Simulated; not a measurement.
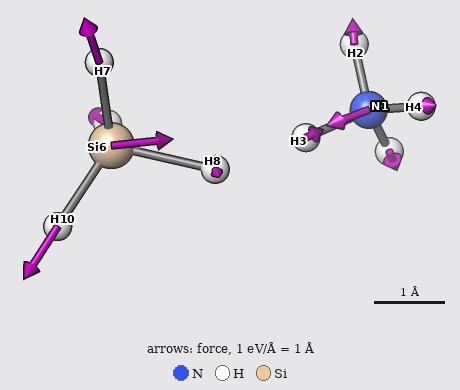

Starting geometry of SiNH8 (charge +1) (coarse preliminary run) with the computed forces as purple arrows. The picture is a ball-and-stick view, seen from a free direction.

Computed with RKS PBE-D4/def2-SVP.

The input:
```yaml
crystal:
  periodic: [false, false, false]
  atoms:
    - {symbol: N, position_ang: [-0.116700, 0.060500, -1.865000]}
    - {symbol: H, position_ang: [0.271800, -0.887600, -1.933600]}
    - {symbol: H, position_ang: [-0.274000, 0.287800, -0.819100]}
    - {symbol: H, position_ang: [-1.006900, 0.109600, -2.377300]}
    - {symbol: H, position_ang: [0.553300, 0.723500, -2.271200]}
    - {symbol: Si, position_ang: [0.134100, -0.074800, 1.949800]}
    - {symbol: H, position_ang: [-0.611500, -1.306500, 2.149400]}
    - {symbol: H, position_ang: [-0.464600, 0.500400, 0.656100]}
    - {symbol: H, position_ang: [1.509200, -0.339700, 1.528600]}
    - {symbol: H, position_ang: [0.005200, 0.926800, 2.982200]}
basis:
  gaussian: {orbitals: def2-SVP}
total_charge: 1
hamiltonian: {xc: pbe, dispersion: d4}
relax: {f_tol: 0.03, max_steps: 250}
```

Command:
```bash
dft run in.yaml --threads 2 --pin off --events-out ev --progress --plain --max-ram 5222MiB
```

### What follows when this structure is relaxed?

It isn't relaxed: the largest force vector, on H10, is 0.96 eV/Å. The final displacements have little in common with the starting forces (cosine between the two patterns −0.04). H9 moves most after the best rigid fit: 0.79 Å. Largest moves by element: H 0.79 Å, N 0.17 Å, Si 0.14 Å. Near-neighbour distances that change, for instance: Si6–H10 1.444 → 1.496 Å, Si6–H7 1.454 → 1.496 Å, Si6–H9 1.462 → 1.495 Å, N1–H3 1.082 → 1.069 Å. Among the angles between lasting bonds that change: H8–Si6–H9 101.0° → 105.5°, H7–Si6–H10 116.3° → 113.2°, H8–Si6–H10 107.9° → 105.5°. Over 16 accepted moves (17 points after the start) the energy falls by 9.62 kJ/mol. Largest force component: 0.92 eV/Å at the start, 0.0076 eV/Å at the end. The line search rejected the trial step at point 6 of the run, counted from 0.

Timing: the run behind this (10 atoms in its input) took 16 s of wall time on 2 threads of Arm Neoverse V1. The host was shared, so the time is rough. The program was a development build.
